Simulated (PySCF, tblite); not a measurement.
# C₅H₁₀AlBrS: geometry, infrared bands and NMR shifts

What infrared bands and NMR shifts should C₅H₁₀AlBrS (`C=[C](CC)[Al]([Br])[S]C`) show?

The runs use tblite 0.8.0 and PySCF 2.14.0, with density-fitted response routines of our own; the level of theory stands in each step. All values are computed, except where a source is named. Atoms are numbered from 0 throughout.

### 1 Starting geometry

18 atoms, charge 0, multiplicity 1; geometry from: force field or distance geometry start.

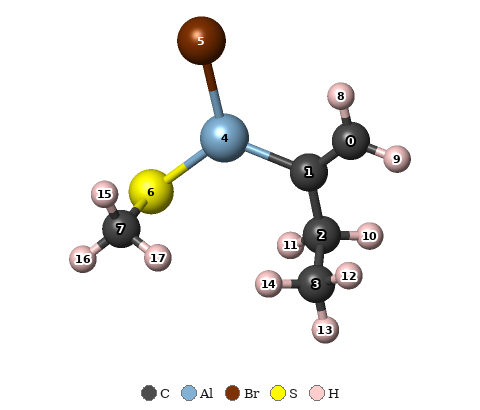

The starting geometry (carbon dark grey, aluminium light blue, bromine brown, sulfur yellow, hydrogen pink), atoms numbered.

### 2 Relaxing the molecule with GFN2-xTB

The job: settings as JSON, then the geometry in Å.

```
{"job": {"kind": "relax", "xc": "GFN2-xTB", "basis": "xTB"}, "charge": 0, "multiplicity": 1}
C     -1.410800     1.828300    -0.944100
C     -1.021000     0.854000    -0.136900
C     -1.482100    -0.570000    -0.325400
C     -0.657600    -1.268200    -1.398900
Al     0.276800     1.249500     1.331700
Br     1.069500     3.464400     1.629700
S      0.989800    -0.406500     2.702900
C      2.462600    -0.814300     1.717800
H     -1.060100     2.845600    -0.811000
H     -2.114400     1.627300    -1.751700
H     -2.562700    -0.572300    -0.638700
H     -1.424500    -1.133200     0.627900
H     -0.757300    -0.754400    -2.357400
H     -1.010300    -2.321000    -1.510300
H      0.408800    -1.288900    -1.088900
H      3.123500     0.064100     1.649900
H      3.009000    -1.640700     2.212100
H      2.152100    -1.157300     0.699500
```

Command:

```sh
$ OMP_NUM_THREADS=1 python probes_run.py task.json out
```

The driver reads the jobs from task.json and runs them one after another.

Output:

```text
step      E/eV     max force
  0    -659.58846    1.170
  1    -659.68325    0.939
  2    -659.72483    0.507
  3    -659.74120    0.348
  4    -659.75151    0.330
  5    -659.75647    0.267
  6    -659.76056    0.185
  7    -659.76383    0.147
  8    -659.76626    0.117
  9    -659.76759    0.077
 10    -659.76825    0.060
 11    -659.76868    0.055
 12    -659.76908    0.050
 13    -659.76945    0.049
 14    -659.76977    0.047
 15    -659.77009    0.056
 16    -659.77055    0.070
 17    -659.77124    0.078
 18    -659.77207    0.070
 19    -659.77273    0.049
 20    -659.77315    0.044
 21    -659.77351    0.055
 22    -659.77395    0.062
 23    -659.77444    0.059
 24    -659.77489    0.060
 25    -659.77538    0.052
 26    -659.77613    0.074
 27    -659.77740    0.116
 28    -659.77928    0.135
 29    -659.78135    0.118
 30    -659.78309    0.103
 31    -659.78466    0.112
 32    -659.78647    0.131
 33    -659.78888    0.135
 34    -659.79166    0.151
 35    -659.79430    0.137
 36    -659.79653    0.106
 37    -659.79836    0.103
 38    -659.80002    0.103
 39    -659.80146    0.125
 40    -659.80321    0.124
 41    -659.80503    0.093
 42    -659.80770    0.103
 43    -659.80914    0.114
 44    -659.81268    0.144
 45    -659.81601    0.152
 46    -659.82009    0.156
 47    -659.82380    0.151
 48    -659.82764    0.144
 49    -659.83094    0.175
 50    -659.83554    0.198
 51    -659.84019    0.162
 52    -659.84526    0.161
 53    -659.84807    0.152
 54    -659.85305    0.180
 55    -659.85610    0.132
 56    -659.85843    0.149
 57    -659.86036    0.115
 58    -659.86302    0.115
 59    -659.86800    0.153
 60    -659.87165    0.157
 61    -659.87558    0.134
 62    -659.87860    0.133
 63    -659.88188    0.125
 64    -659.88452    0.095
 65    -659.88597    0.074
 66    -659.88669    0.058
 67    -659.88729    0.058
 68    -659.88828    0.061
 69    -659.88929    0.079
 70    -659.89050    0.078
 71    -659.89177    0.088
 72    -659.89348    0.099
 73    -659.89602    0.108
 74    -659.89971    0.144
 75    -659.90430    0.168
 76    -659.90896    0.134
 77    -659.91274    0.131
 78    -659.91506    0.120
 79    -659.91519    0.151
 80    -659.91737    0.092
 81    -659.91832    0.074
 82    -659.92051    0.086
 83    -659.92174    0.094
 84    -659.92331    0.100
 85    -659.92480    0.106
 86    -659.92764    0.115
 87    -659.93059    0.121
 88    -659.93329    0.113
 89    -659.93520    0.095
 90    -659.93686    0.086
 91    -659.93871    0.097
 92    -659.94040    0.094
 93    -659.94146    0.060
 94    -659.94203    0.054
 95    -659.94244    0.056
 96    -659.94292    0.059
 97    -659.94351    0.061
 98    -659.94409    0.050
 99    -659.94461    0.062
100    -659.94514    0.070
101    -659.94584    0.073
102    -659.94689    0.075
103    -659.94827    0.091
104    -659.94970    0.086
105    -659.95098    0.094
106    -659.95226    0.096
107    -659.95339    0.093
108    -659.95500    0.086
109    -659.95638    0.073
110    -659.95783    0.101
111    -659.95841    0.073
112    -659.95921    0.081
113    -659.96028    0.044
114    -659.96058    0.043
115    -659.96091    0.036
116    -659.96105    0.028
117    -659.96127    0.028
118    -659.96171    0.048
119    -659.96227    0.063
120    -659.96291    0.080
121    -659.96353    0.055
122    -659.96403    0.045
123    -659.96433    0.031
124    -659.96470    0.040
125    -659.96514    0.045
126    -659.96558    0.052
127    -659.96598    0.051
128    -659.96624    0.039
129    -659.96645    0.043
130    -659.96671    0.039
131    -659.96712    0.035
132    -659.96751    0.048
133    -659.96827    0.074
134    -659.96918    0.084
135    -659.97028    0.089
136    -659.97128    0.076
137    -659.97199    0.060
138    -659.97241    0.047
139    -659.97275    0.029
140    -659.97296    0.029
141    -659.97307    0.023
142    -659.97316    0.022
143    -659.97322    0.017
144    -659.97324    0.012
145    -659.97325    0.009
```

Along the way: (not every step is listed)

```csv
step,energy from step 0 (eV),largest force (eV/Å)
0,0.0000,1.1696
1,-0.0948,0.9386
2,-0.1364,0.5072
3,-0.1527,0.3481
4,-0.1630,0.3300
5,-0.1680,0.2673
6,-0.1721,0.1847
7,-0.1754,0.1467
8,-0.1778,0.1168
21,-0.1850,0.0546
34,-0.2032,0.1514
47,-0.2353,0.1507
60,-0.2832,0.1569
73,-0.3076,0.1078
86,-0.3392,0.1149
99,-0.3561,0.0617
112,-0.3707,0.0815
125,-0.3767,0.0455
138,-0.3839,0.0474
140,-0.3845,0.0288
141,-0.3846,0.0230
142,-0.3847,0.0221
143,-0.3848,0.0169
144,-0.3848,0.0122
145,-0.3848,0.0088
```

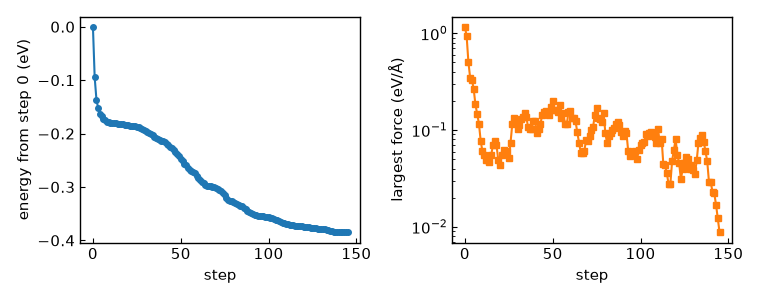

Energy and force, step by step.

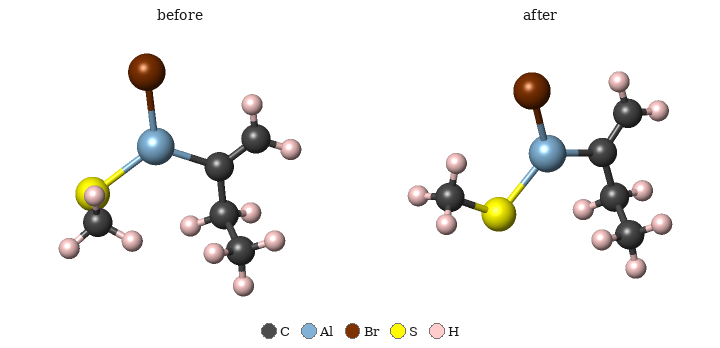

Before and after, at one scale.

Distances of close pairs at the start and the end, largest changes first:

| bond | before (Å) | after (Å) | change (Å) |
| --- | --- | --- | --- |
| Al4–Br5 | 2.371 | 2.269 | -0.102 |
| Al4–S6 | 2.265 | 2.211 | -0.055 |
| C7–H17 | 1.118 | 1.085 | -0.033 |
| C2–H10 | 1.125 | 1.093 | -0.032 |
| C3–H13 | 1.116 | 1.087 | -0.029 |
| C1–Al4 | 1.999 | 1.978 | -0.022 |
| C7–H16 | 1.107 | 1.085 | -0.022 |
| S6–C7 | 1.818 | 1.836 | +0.018 |

The end geometry stands in the next job.

### 3 Vibrational analysis with GFN2-xTB

The job: settings as JSON, then the geometry in Å.

```
{"job": {"kind": "ir", "xc": "GFN2-xTB", "basis": "xTB"}, "charge": 0, "multiplicity": 1}
C     -1.709675     1.965329    -0.610618
C     -1.157307     0.797885    -0.283841
C     -1.814943    -0.522738    -0.588398
C     -0.994229    -1.275899    -1.631044
Al     0.619127     0.770991     0.584658
Br     1.789525     2.696849     0.851820
S      1.432497    -1.118794     1.393234
C      2.966572    -0.651418     2.287646
H     -1.215664     2.906116    -0.406007
H     -2.674378     2.042212    -1.095651
H     -2.836284    -0.372562    -0.947549
H     -1.853202    -1.121641     0.327415
H     -0.978830    -0.729742    -2.571986
H     -1.404458    -2.266984    -1.807448
H      0.035120    -1.385783    -1.277287
H      3.189721     0.406899     2.163973
H      2.822932    -0.883337     3.338306
H      3.774717    -1.251065     1.881171
```

Output:

```text
mode    cm-1     km/mol
  1      22.8      0.80
  2      38.0      2.96
  3      57.2      0.54
  4      75.0      0.12
  5      90.7      3.15
  6      94.4      7.04
  7     116.3      3.23
  8     140.5     11.30
  9     172.5      9.50
 10     212.2     10.61
 11     246.3      9.72
 12     269.6      2.14
 13     395.3     30.65
 14     447.4     16.77
 15     534.2    113.51
 16     603.4     82.73
 17     697.4      3.97
 18     701.1      0.31
 19     823.7      7.24
 20     898.0     10.81
 21     910.2     16.99
 22     941.7      4.79
 23     949.6      0.41
 24    1009.8      2.31
 25    1066.3      5.83
 26    1080.5      2.18
 27    1182.2      3.01
 28    1234.3      2.60
 29    1302.1      1.98
 30    1321.3      3.02
 31    1402.8      3.38
 32    1409.7      1.85
 33    1433.9      2.22
 34    1452.5      1.25
 35    1466.3      2.81
 36    1482.7      2.09
 37    1492.3      1.20
 38    1639.4      0.81
 39    2934.4     22.28
 40    2951.0     18.48
 41    2961.9    104.85
 42    2993.8      2.72
 43    3029.4     23.04
 44    3032.9     49.73
 45    3038.6     29.71
 46    3042.4      3.23
 47    3046.8      2.16
 48    3049.6     70.30
```

Which atoms move in the most intense modes:

```
cm⁻¹  km/mol                       atoms
 395    30.6           Al4 28 %, C1 14 %
 534   113.5           Al4 73 %, S6 19 %
 603    82.7  Al4 43 %, C1 17 %, C2 11 %
2962   104.8          H10 70 %, H14 22 %
3029    23.0                    H12 90 %
3033    49.7            H9 58 %, H8 37 %
3039    29.7                    H13 91 %
3050    70.3            H8 56 %, H9 35 %
```

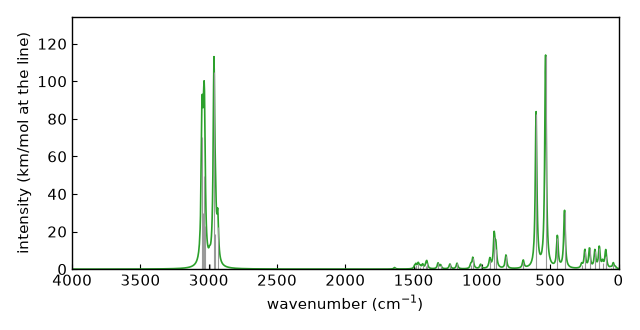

The infrared spectrum from these modes, unscaled. Lines are broadened to a width of 14 cm⁻¹ (Lorentzian).

### 4 Shielding tensors: PBE0/pcSseg-1

The job, as its differences from that of step 3:

```diff
@@ -1,2 +1,2 @@
-{"job": {"kind": "ir", "xc": "GFN2-xTB", "basis": "xTB"}, "charge": 0, "multiplicity": 1}
+{"job": {"kind": "nmr", "xc": "PBE0", "basis": "pcSseg-1"}, "charge": 0, "multiplicity": 1}
 C     -1.709675     1.965329    -0.610618
```

With the program's defaults for keys left out, this is: GIAO PBE0/pcSseg-1 NMR shielding, non-relativistic, gas phase.

Output:

```text
coarse grid: 70624 points
cycle   1  E = -3410.2408432669  dE = -6.300e-01  |g| = 7.961e-01  |ddm| = 3.868e+00
cycle   2  E = -3410.2333981174  dE =  7.445e-03  |g| = 5.752e-01  |ddm| = 1.006e+00
cycle   3  E = -3410.2999686089  dE = -6.657e-02  |g| = 1.632e-01  |ddm| = 7.192e-01
cycle   4  E = -3410.3070567537  dE = -7.088e-03  |g| = 3.576e-02  |ddm| = 1.909e-01
cycle   5  E = -3410.3072656954  dE = -2.089e-04  |g| = 1.853e-02  |ddm| = 4.001e-02
cycle   6  E = -3410.3073535725  dE = -8.788e-05  |g| = 2.193e-03  |ddm| = 1.680e-02
cycle   7  E = -3410.3073546366  dE = -1.064e-06  |g| = 9.016e-04  |ddm| = 3.096e-03
final grid: 146472 points
cycle   8  E = -3410.3073680775  dE =  7.434e-08  |g| = 1.182e-03  |ddm| = 2.644e-03
cycle   9  E = -3410.3073677316  dE =  3.459e-07  |g| = 1.643e-03  |ddm| = 2.727e-03
cycle  10  E = -3410.3073684365  dE = -7.049e-07  |g| = 2.373e-04  |ddm| = 1.652e-03
cycle  11  E = -3410.3073684508  dE = -1.426e-08  |g| = 1.889e-05  |ddm| = 1.909e-04
cycle  12  E = -3410.3073684508  dE = -7.003e-11  |g| = 5.836e-06  |ddm| = 1.984e-05
converged SCF energy = -3410.3073684508

GIAO shielding tensors (ppm)
atom      isotropic    diamagn.    paramagn.     s11        s22        s33       span
  0 C       46.311     252.032    -205.721    -69.299     59.588    148.644    217.942
  1 C       20.045     260.793    -240.748    -79.262    -10.819    150.216    229.478
  2 C      149.150     247.214     -98.064    137.633    140.624    169.192     31.559
  3 C      165.701     249.513     -83.812    155.394    159.361    182.348     26.954
  4 Al     343.612     798.868    -455.256    309.811    327.736    393.289     83.477
  5 Br    2702.570    3126.837    -424.267   2322.709   2868.909   2916.093    593.384
  6 S      621.002    1061.539    -440.537    504.656    640.089    718.260    213.604
  7 C      172.312     248.302     -75.990    162.600    163.228    191.109     28.509
  8 H       25.613      31.257      -5.644     22.445     23.769     30.626      8.182
  9 H       25.293      30.379      -5.086     22.409     24.513     28.957      6.547
 10 H       29.568      31.113      -1.545     25.520     28.272     34.911      9.391
 11 H       29.217      31.578      -2.361     25.859     28.838     32.955      7.097
 12 H       30.909      30.621       0.289     27.518     28.698     36.511      8.993
 13 H       30.369      29.336       1.033     26.325     26.895     37.886     11.562
 14 H       30.430      32.603      -2.173     25.028     30.204     36.059     11.031
 15 H       28.947      29.088      -0.141     20.886     30.972     34.983     14.097
 16 H       29.339      27.871       1.468     23.334     26.481     38.201     14.867
 17 H       29.333      28.208       1.125     23.260     26.579     38.159     14.899
```

Wall time 1.9 min (1 thread of Intel Xeon at 2.50GHz, shared host); peak memory 1.1 GiB.

The references, computed at this level on geometries of the same kind, shield at (ppm): ¹H TMS 31.72, ¹³C TMS 186.9, ³³S CS2 504, ²⁷Al AlH4- 490.0, ⁷⁹Br HBr 2622. Their shielding less the atom's gives the shift. The references are single molecules in the gas phase. Shifts against hydride references such as AlH4− lie on their own scale. Atoms listed in one row are averaged.

| atoms | environment | σ (ppm) | δ (ppm) |
| --- | --- | --- | --- |
| C1 | fully substituted alkene carbon | 20.0 | 166.9 |
| C0 | terminal =CH2 carbon | 46.3 | 140.6 |
| C2 | allylic sp3 CH2 | 149.2 | 37.8 |
| C3 | methyl carbon | 165.7 | 21.2 |
| C7 | methyl carbon bonded to S | 172.3 | 14.6 |
| H9 | hydrogen on a terminal =CH2 carbon | 25.29 | 6.42 |
| H8 | hydrogen on a terminal =CH2 carbon | 25.61 | 6.10 |
| H15, H16, H17 | hydrogen on a methyl carbon bonded to S | 29.21 | 2.51 |
| H10, H11 | hydrogen on an allylic sp3 CH2 | 29.39 | 2.32 |
| H12, H13, H14 | hydrogen on a methyl carbon | 30.57 | 1.15 |
| Al4 | aluminium bonded to C, Br, S | 343.6 | 146.4 |
| Br5 | bromine bonded to Al | 2703 | -81 |
| S6 | sulfur bonded to C, Al | 621 | -117 |

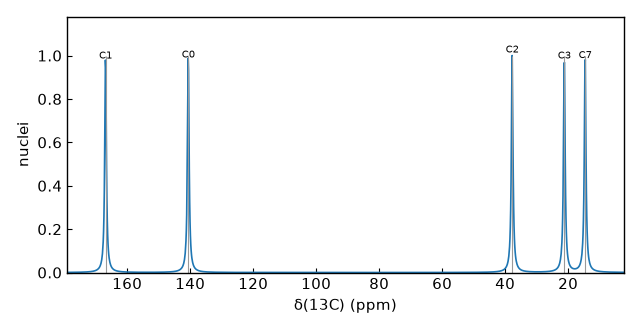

¹³C lines at the computed shifts, without couplings. Lines are broadened to a width of 0.61 ppm (Lorentzian).

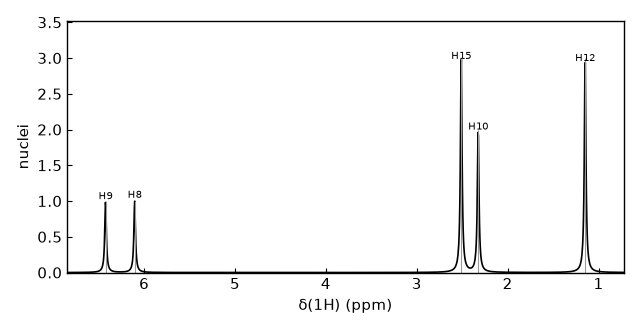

¹H lines at the computed shifts, without couplings. Lines are broadened to a width of 0.02 ppm (Lorentzian).

The run also stored atomic charges by several schemes (e):

| atoms | Mulliken | IAO | Hirshfeld | ESP fit |
| --- | --- | --- | --- | --- |
| C0 | -0.07 | -0.28 | -0.10 | -0.40 |
| C1 | -0.60 | -0.29 | -0.13 | -0.22 |
| C2 | -0.15 | -0.25 | -0.07 | 0.18 |
| C3 | -0.29 | -0.41 | -0.12 | -0.13 |
| Al4 | 0.96 | 0.73 | 0.44 | 0.59 |
| Br5 | -0.40 | -0.29 | -0.16 | -0.21 |
| S6 | -0.38 | -0.22 | -0.15 | -0.36 |
| C7 | -0.38 | -0.48 | -0.11 | -0.12 |

IAO charges:

C0 -0.28; C1 -0.29; C2 -0.25; C3 -0.41; Al4 0.73; Br5 -0.29; S6 -0.22; C7 -0.48; H8 0.15; H9 0.14; H10 0.14; H11 0.14; H12 0.14; H13 0.15; H14 0.13; H15 0.16; H16 0.17; H17 0.17

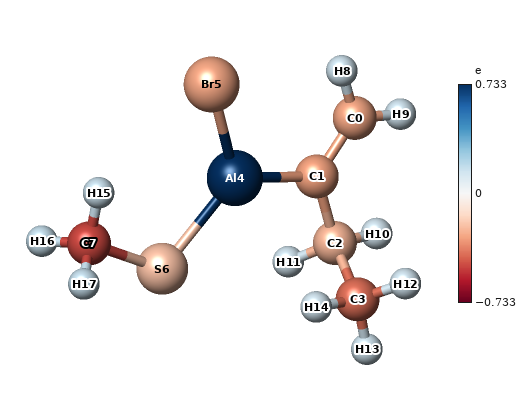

IAO charges, as colours on the atoms.

Mayer bond orders: C0–C1 1.96, C1–C2 1.00, C2–C3 1.04, C1–Al4 0.85, Al4–Br5 0.92, Al4–S6 1.01, S6–C7 0.99.

### 5 What came out

```
                                                              quantity                               value
                             strongest single infrared mode (GFN2-xTB)                534 cm⁻¹, 114 km/mol
                                          zero-point energy (GFN2-xTB)                       85.1 kcal/mol
                                ¹³C shifts against TMS (PBE0/pcSseg-1)  166.9, 140.6, 37.8, 21.2, 14.6 ppm
¹H shifts against TMS (PBE0/pcSseg-1, means over atoms taken as alike)    6.42, 6.10, 2.51, 2.32, 1.15 ppm
                             ²⁷Al shifts against AlH4- (PBE0/pcSseg-1)                           146.4 ppm
                               ⁷⁹Br shifts against HBr (PBE0/pcSseg-1)                             -81 ppm
                                ³³S shifts against CS2 (PBE0/pcSseg-1)                            -117 ppm
```

The optimisation took 145 steps and gained 0.385 eV; among the close pairs (by a distance rule), Al4–Br5 changed most, from 2.371 to 2.269 Å. No mode is imaginary among the 48: a minimum at this level. The strongest single mode, at 534 cm⁻¹, moves mainly Al4. GFN2-xTB is a fitted tight-binding method: band positions and strengths are rough. Its intensities can rank the bands wrongly. At PBE0/pcSseg-1: The largest span, 593 ppm, is at Br5, where the paramagnetic term is -424 ppm. Spin-orbit coupling is left out, which matters for shieldings and couplings at and beside the heavy atoms.
